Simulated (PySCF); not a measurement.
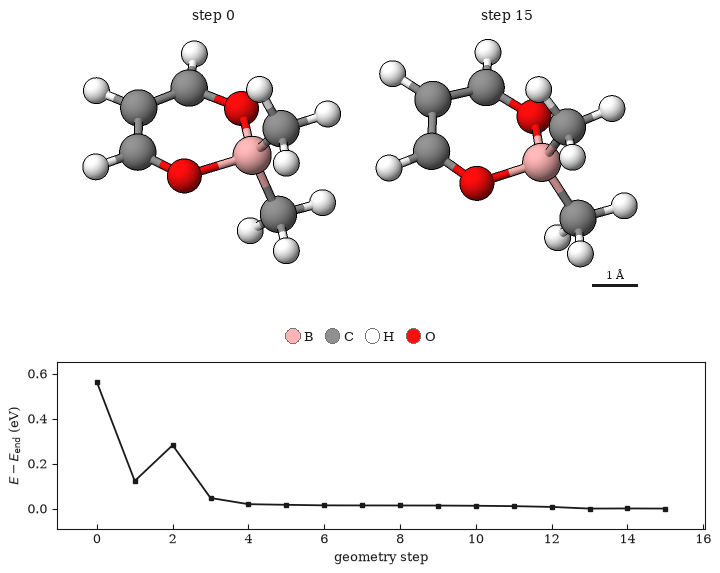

First and last geometry of a relaxation of C5H9BO2, with the history of the run. The picture is a ball-and-stick view, seen from a free direction.

The start comes from GFN2-xTB. Its atoms were then displaced at random by about 0.03 Å.

These are results of PBE0-D3(BJ)/def2-SVP geometry optimisation, gas phase in PySCF 2.14.0, density-fitted response routines, not measurements. 

Question: What do the curves and the structures tell?

Answer: It converged. An H atom moves most after the best rigid fit: 0.56 Å. Largest moves by element: H 0.56 Å, C 0.30 Å, O 0.26 Å, B 0.21 Å. Among the contacts that change: C–C 1.312 → 1.394 Å, B–O 1.645 → 1.565 Å, C–H 1.159 → 1.102 Å, C–O 1.316 → 1.265 Å. Bond angles that change, for instance: C–C–H 126.9° → 120.4°, C–B–O 113.7° → 107.9°, C–B–O 102.8° → 108.3°. Among other motions, torsion angles change about B–O by about 25°, B–O by about 20°. Over 15 geometry steps the energy falls by 0.563 eV. Cost: 2.1 min on 1 thread of Intel(R) Xeon(R) 6975P-C (shared host).

```
step  E − E(0), eV
   0        0.0000
   1       -0.4399
   2       -0.2808
   3       -0.5156
   4       -0.5431
   5       -0.5460
   6       -0.5484
   7       -0.5487
   8       -0.5489
   9       -0.5492
  10       -0.5502
  11       -0.5519
  12       -0.5554
  13       -0.5627
  14       -0.5622
  15       -0.5627
```
